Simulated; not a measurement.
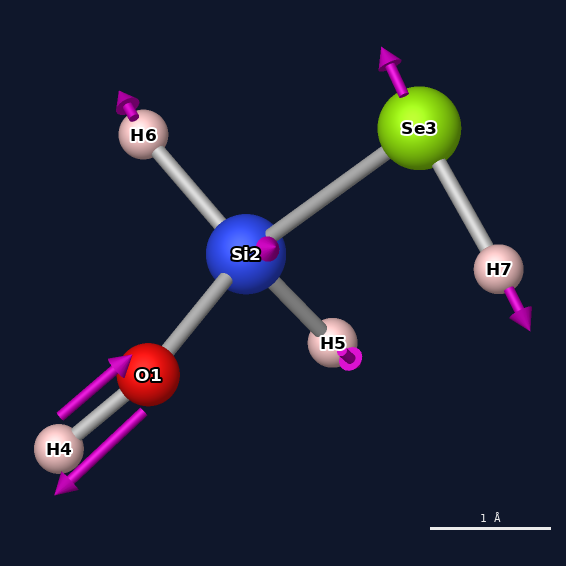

Arrows show the forces on the atoms, 0.3 Å of arrow for 1 eV/Å; forces under a tenth of the largest aren't drawn. Level of theory: RHF-CCSD(T) (frozen core)/def2-TZVPP.

Question: On which atom is the force largest, and how large is it?

Answer: On O1: 3.45 eV/Å.

Question: Which bond do the forces act along most?

Answer: O1–H4, now 1.015 Å: the forces pull its atoms together, so a first step downhill shortens it.

List the force components in the frame of the picture (x right, y up, z towards the viewer), in eV/Å.

| atom | Fx | Fy | Fz |
| --- | --- | --- | --- |
| O1 | −2.51 | −2.36 | 0.19 |
| Si2 | 0.45 | 0.11 | 1.08 |
| Se3 | −0.64 | 1.37 | −0.42 |
| H4 | 2.03 | 1.74 | 0.45 |
| H5 | 0.50 | −0.45 | −0.98 |
| H6 | −0.43 | 0.78 | −0.58 |
| H7 | 0.61 | −1.20 | 0.27 |

Timing: the CCSD(T)/def2-TZVPP run behind this (7 atoms in its input) took 3.5 min (wall time) on 4 threads (processor not recorded). The program was a development build.
